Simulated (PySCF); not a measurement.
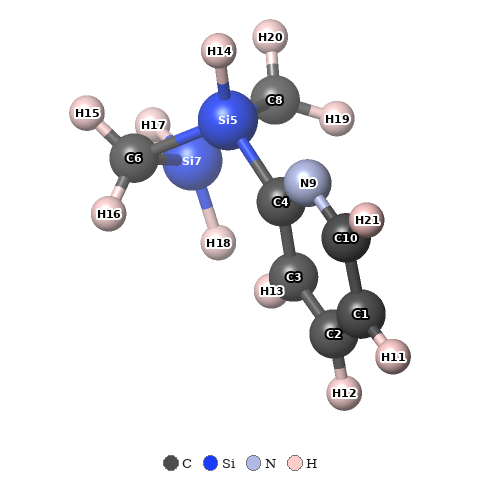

Structure of C₇H₁₁NSi₂, SMILES c1ccc([SiH]2C[SiH2]C2)nc1.

GIAO shifts, mPW1PW91/pcSseg-1 in PySCF 2.14.0, at a PBE0-D3(BJ)/def2-SVP geometry (no frequency check), against TMS for ²⁹Si and TMS for ¹³C computed at the same level. Gas phase, fully decoupled, line heights follow the number of nuclei, widths are arbitrary (no quadrupolar broadening); values of one conformer, averaged over methyl-type rotors and exact or near symmetry; other conformers aren't averaged in.

**How many ²⁹Si lines appear, and where?**

2 signals.


```csv
δ (ppm),nuclei,atoms
−1.7,1,Si5
−28.0,1,Si7
```

**How many ¹³C lines appear, and where?**

6 signals.


```
δ (ppm)  nuclei   atoms
  173.2       1      C4
  155.2       1     C10
  139.7       1      C2
  135.8       1      C3
  127.9       1      C1
   −2.8       2  C6, C8
```

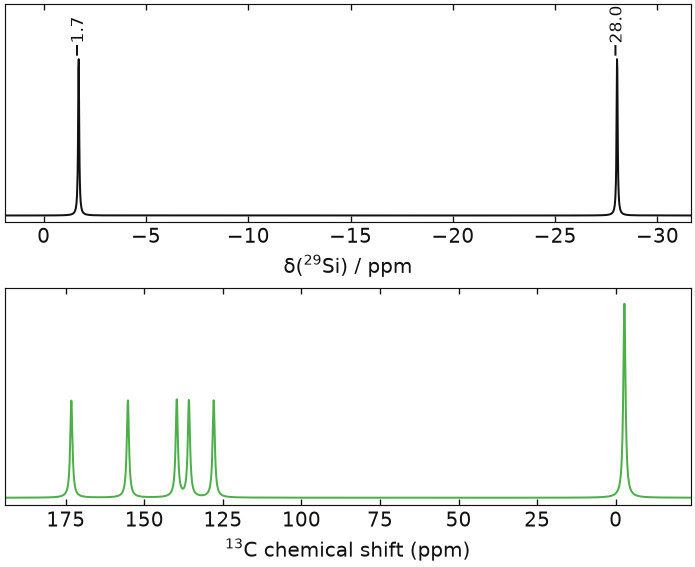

Time and hardware: the mPW1PW91/pcSseg-1 NMR shielding run behind this (21 atoms in its input) took 70 s on one thread of Arm Neoverse V1, with a peak memory of 1.2 GiB. The host was shared, so the time is rough.
